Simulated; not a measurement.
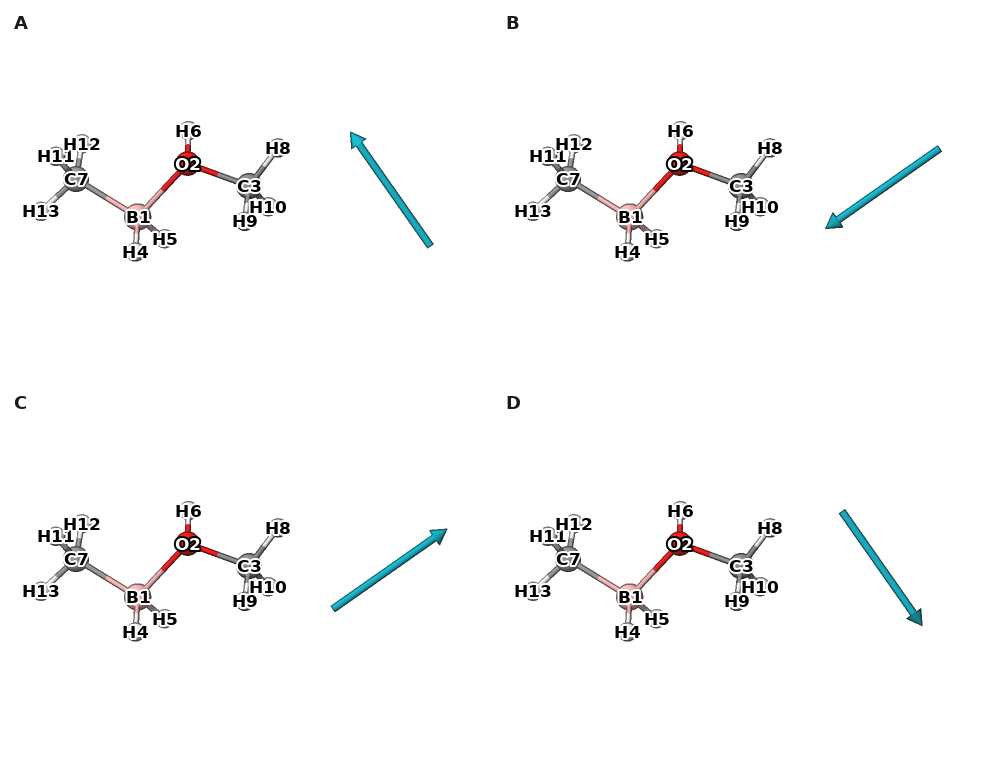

The same molecule four times, each with an arrow. The geometry was computed by an optimisation with PBE0-D4/def2-TZVP. Properties computed with RKS PBE0-D4/def2-TZVP.

Which arrow points along the dipole moment, from the negative to the positive end?

Answer. C. The dipole moment is 4.36 D; it points from the side of H13 to the side of H8 (the outermost atoms at the two ends).

Cost: a run of the PBE0-D4/def2-TZVP vibrational analysis behind this (13 atoms in its input) took 91 s (wall time) on 4 threads of Arm Neoverse V2. The host was shared, and the program was a development build.
